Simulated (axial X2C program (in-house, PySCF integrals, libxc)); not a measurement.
Relativistic diatomic calculation for OsIn

- system: OsIn, single determinant with Ω = 9/2 (not the lowest found). The distance is the PBE0 minimum at charge 0.
- method: expectation values, HF and Kohn-Sham, two-component X2C with atomic mean-field Coulomb and Gaunt terms, Os dyall-cv3z, In dyall-cv3z (cores contracted) (axial X2C program (in-house, PySCF integrals, libxc))

**Results in brief**

```tsv
quantity	value
outcome	converged; the levels of theory disagree widely
hardware	1 thread of Arm Neoverse N1, 98 GiB of memory available, shared host
wall time	66 s
peak memory	0.81 GiB
```

**The input**
```
{"zs": [76, 49], "q": 0, "bas": ["dyall-cv3z", "dyall-cv3z"], "r0": 2.71, "levels": ["PBE0", "HF", "B3LYP", "BHandHLYP", "PBE50"], "nst": 2}
```

The line is the task of a batch: nuclear charges, charge, bases, the levels to run, a first guess of the distance and further settings. This report covers the levels named above. The log is that of the reference distance.

The run was one of a batch that the task file lists, launched with:
```bash
python <driver script> task.json out
```

**The program's output**
```
two-component X2C + atomic mean field  PBE0
basis functions 307  fitting functions 1531  grid points 5806
iter        total energy     max residual
   1     -23124.060964175     1.81e+02
   2     -23126.561514980     1.65e+02
   3     -23128.559660314     1.41e+02
   4     -23130.103108546     1.11e+02
   5     -23131.517855621     8.19e+01
   6     -23132.826296425     3.44e+01
   7     -23133.099661491     2.28e+01
   8     -23133.207337162     1.11e+01
   9     -23133.273906203     1.11e+01
  10     -23133.311510773     1.70e+01
  11     -23133.389813701     1.52e+01
  12     -23133.466052692     6.90e+00
  13     -23133.504898484     4.62e+00
  14     -23133.541174478     5.57e+00
  15     -23133.570362987     3.03e+00
  16     -23133.589734512     3.09e+00
  17     -23133.604561647     2.22e+00
  18     -23133.612546852     1.97e+00
  19     -23133.618131816     6.44e-01
  20     -23133.622064069     8.96e-01
  21     -23133.624421427     5.25e-01
  22     -23133.626030453     5.65e-01
  23     -23133.627307893     5.31e-01
  24     -23133.628125863     3.59e-01
  25     -23133.628576565     3.14e-01
  26     -23133.628855516     2.39e-01
  27     -23133.629022086     1.85e-01
  28     -23133.629121671     2.13e-01
  29     -23133.629198885     2.95e-01
  30     -23133.629268197     2.59e-01
  31     -23133.629353422     1.80e-01
  32     -23133.629450854     1.84e-01
  33     -23133.629616112     2.31e-01
  34     -23133.630068879     2.66e-01
  35     -23133.631863828     6.89e-01
  36     -23133.632669877     9.08e-01
  37     -23133.635294648     1.28e+00
  38     -23133.641789544     1.20e+00
  39     -23133.651533170     1.28e+00
  40     -23133.655007749     6.86e-01
  41     -23133.658835191     5.96e-01
  42     -23133.660998726     7.76e-01
  43     -23133.661900036     2.92e-01
  44     -23133.662473193     2.35e-01
  45     -23133.662853676     1.77e-01
  46     -23133.663103261     1.81e-01
  47     -23133.663223546     1.24e-01
  48     -23133.663299977     7.46e-02
  49     -23133.663357894     8.77e-02
  50     -23133.663396472     7.17e-02
  51     -23133.663431004     5.10e-02
  52     -23133.663452012     6.94e-02
  53     -23133.663464308     4.16e-02
  54     -23133.663474099     4.47e-02
  55     -23133.663480655     2.41e-02
  56     -23133.663484150     1.78e-02
  57     -23133.663485998     1.69e-02
  58     -23133.663486680     1.06e-02
  59     -23133.663487006     1.04e-02
  60     -23133.663487182     3.53e-03
  61     -23133.663487279     6.78e-03
  62     -23133.663487335     1.54e-03
  63     -23133.663487367     3.04e-03
  64     -23133.663487382     1.32e-03
  65     -23133.663487394     2.11e-03
  66     -23133.663487405     1.81e-03
  67     -23133.663487414     1.00e-03
  68     -23133.663487420     7.13e-04
  69     -23133.663487424     9.07e-04
  70     -23133.663487426     4.07e-04
  71     -23133.663487427     1.78e-04
  72     -23133.663487429     1.36e-06
converged
one-electron -33235.71597449  Coulomb 9878.08073340  exact exchange -124.44382523  xc functional -381.07039152  nuclear repulsion 748.16094665  atomic mean-field constant -18.67497623
```

**Expectation values by level of theory**

```tsv
quantity	PBE0	HF	B3LYP	BHandHLYP	PBE50
effective field for an electron dipole moment (GV/cm)	−14.4	−70.2	−6.12	−12.4	−25.5
field gradient at the first nucleus (a.u.)	2.12	1.14	2.32	2.32	1.96
field gradient at the second nucleus (a.u.)	−4.27	−4.41	−3.96	−4.58	−4.88
A∥/gI, first nucleus (MHz)	966	1190	818	821	1040
A∥/gI, second nucleus (MHz)	35.9	81.4	31.9	23.2	35.5
```

Each column comes from one determinant with 3 or more unpaired spinors, which can mix states, in a basis with contracted cores. The levels disagree widely: the effective field runs from −70.2 to −6.12 GV/cm, A∥/gI at the second nucleus runs from 23.2 to 81.4 MHz and the field gradient at the first nucleus runs from 1.14 to 2.32 a.u. They may not all have settled in the same state, and these values aren't reliable properties of the molecule.

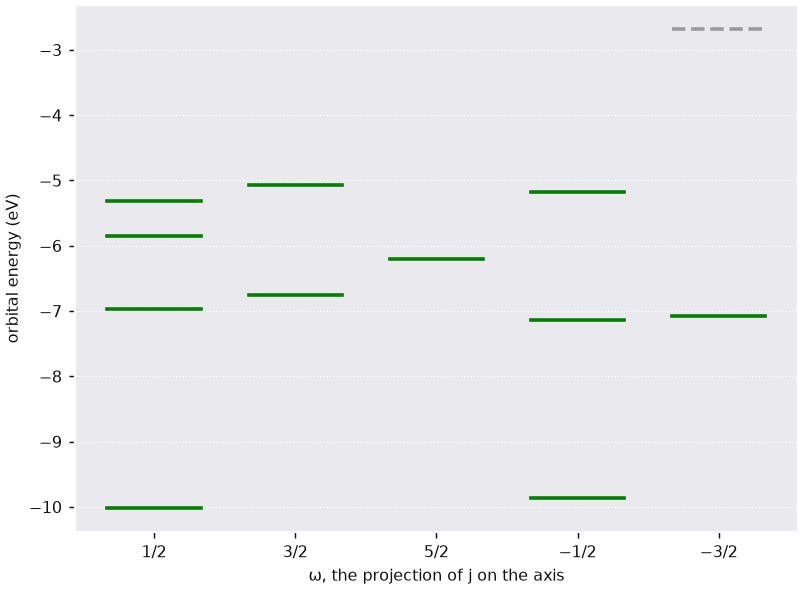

Fig. 1: Orbital energies (PBE0) near the frontier at 2.63 Å, filled (solid) and empty (dashed). The highest filled spinor (3/2; 98 % Os d) lies at −5.08 eV, the lowest empty one (−3/2; 53 % Os d, 40 % In p) at −2.68 eV.
